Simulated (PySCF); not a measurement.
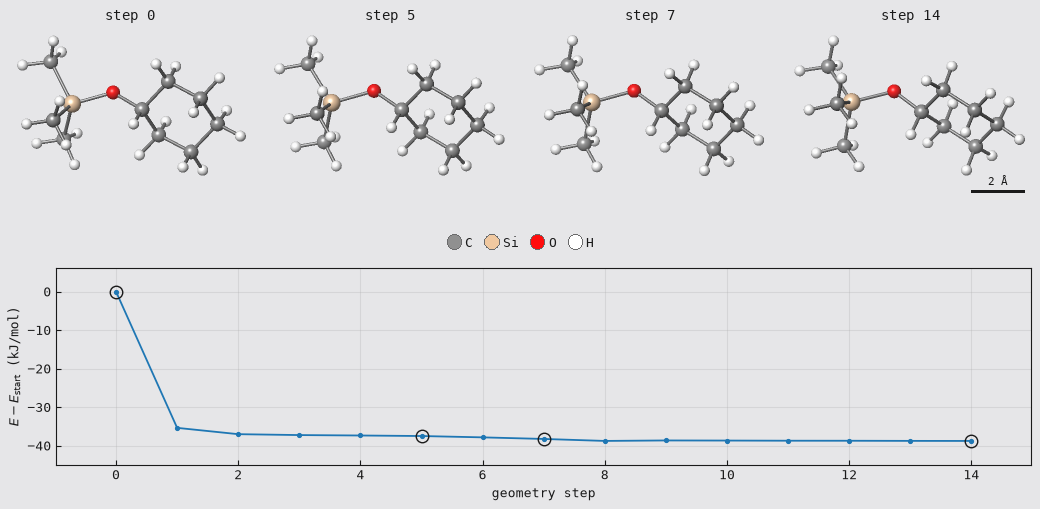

Frames of a relaxation of C₉H₂₀OSi, marked on the history of the run. Style: ball-and-stick. Shown at a tilt.

The start comes from GFN2-xTB. Its atoms were then displaced at random by about 0.01 Å.

All numbers below come from PBE0-D3(BJ)/def2-SVP geometry optimisation, gas phase in PySCF. 

### Describe the path.

After 14 geometry steps the energy has fallen by 38.8 kJ/mol. The atom that moves furthest after the best rigid fit is an H atom (0.95 Å). Largest moves by element: H 0.95 Å, C 0.66 Å, O 0.17 Å, Si 0.08 Å. Near-neighbour distances that change, for instance: C–H 1.029 → 1.102 Å, O–Si 1.626 → 1.678 Å, C–H 1.051 → 1.102 Å, C–Si 1.926 → 1.878 Å. Bond angles that change, for instance: Si–O–C 130.9° → 124.5°, C–Si–O 113.4° → 109.8°, H–C–H 111.2° → 107.9°. Among other motions, torsion angles change about C–O by about 25°. Cost: 8.1 min on 2 threads of Intel(R) Xeon(R) Platinum 8259CL CPU @ 2.50GHz, with other jobs on the host. From step 0 to 5: an H atom moves most (0.41 Å), energy −37.5 kJ/mol. From step 5 to 7: an H atom moves most (0.26 Å), energy −0.76 kJ/mol. From step 7 to 14: H atoms move most (0.33 Å), energy −0.52 kJ/mol.
